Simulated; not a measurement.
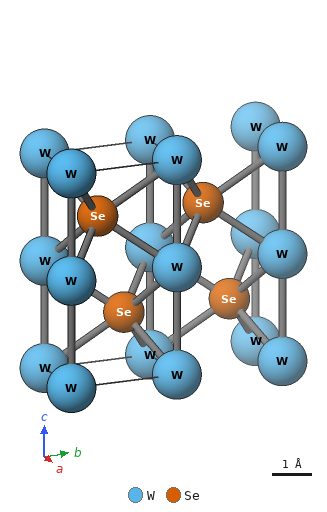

Crystalline WSe (built on the nickel arsenide type) (coarse preliminary run), before the relaxation. Style: ball-and-stick. Shown: the cell of the calculation, repeated 1 × 2 × 1 with one cell outlined, slightly off an axis.

Theory: DFT PBE, scalar-relativistic, plane waves, PAW.

Input
```yaml
crystal:
  lattice:
    - [3.5900991075, 0.0, 0.0]
    - [-1.7950495537, 3.1091170292, 0.0]
    - [0.0, 0.0, 5.5646536166]
  atoms:
    - { symbol: W, position: [0.0, 0.0, 0.0] }
    - { symbol: W, position: [0.0, 0.0, 0.5] }
    - { symbol: Se, position: [0.3333333333, 0.6666666667, 0.25] }
    - { symbol: Se, position: [0.6666666667, 0.3333333333, 0.75] }
basis:
  ecutwfc: 420
kpoints:
  mp_grid: { grid: [6, 6, 4] }
hamiltonian:
  xc: pbe
scf:
  occupations: { method: gaussian, width: 0.1 }
output:
  forces: true
  stress: true
  eigenvalues: true
relax:
  adjacent_minimum: "off"
  f_tol: 0.05
  max_steps: 80
  cell: { stress_tol: 0.5 }
```

Run as
```bash
dft run input.yaml --threads 1 --pin off --max-ram 2560MiB --backend cpu --events-out ev --progress --plain --runs-dir out
```

> Where does the relaxation end?

The atoms keep their places relative to the cell (all moves are under 0.005 Å). Cell: a = b 3.590 → 3.161 Å (−11.9 %), c 5.565 → 7.661 Å (+37.7 %). Volume +6.7 %. Among the contacts that change: W1–W2 2.782 → 3.830 Å, W1–W1 3.590 → 3.161 Å, Se3–Se3 3.590 → 3.161 Å, W1–Se3 2.496 → 2.646 Å. Near contacts open, among them: W1–W2 (2.78 → 3.83 Å). Among the angles between lasting bonds that change: W1–Se3–W2 67.7° → 92.8°, Se3–W1–Se3 92.0° → 73.4°, W1–Se3–W1 92.0° → 73.4°. The space group stays P6_3/mmc (No. 194). Over 11 accepted moves (14 points after the start) the energy falls by 370 meV per atom. All forces vanish by symmetry, so only the cell relaxes. Pressure: 32.34 GPa at the start and −0.09 GPa at the end. The line search rejected the trial step at point 12 of the run, counted from 0. At 2 points the geometry stayed and the basis and grid were re-selected for the new cell (energy shift of 5.1 meV per atom at most each time).

Final geometry:

```
W Se
1.0
     3.16119    0.00000    0.00000
    -1.58060    2.73767    0.00000
     0.00000    0.00000    7.66087
W Se
2 2
Direct
  0.00000 0.00000 0.00000
  0.00000 0.00000 0.50000
  0.33333 0.66667 0.25000
  0.66667 0.33333 0.75000
```

After the run, drawn alike:

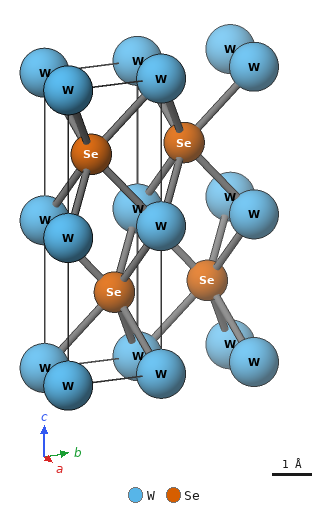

Run time: a run of the PBE cell relaxation behind this (4 atoms in its input) took 38 s (wall time) on one thread of Arm Neoverse V2, with a peak memory of 0.35 GiB. The host was shared, so the time is rough. The program was a development build.
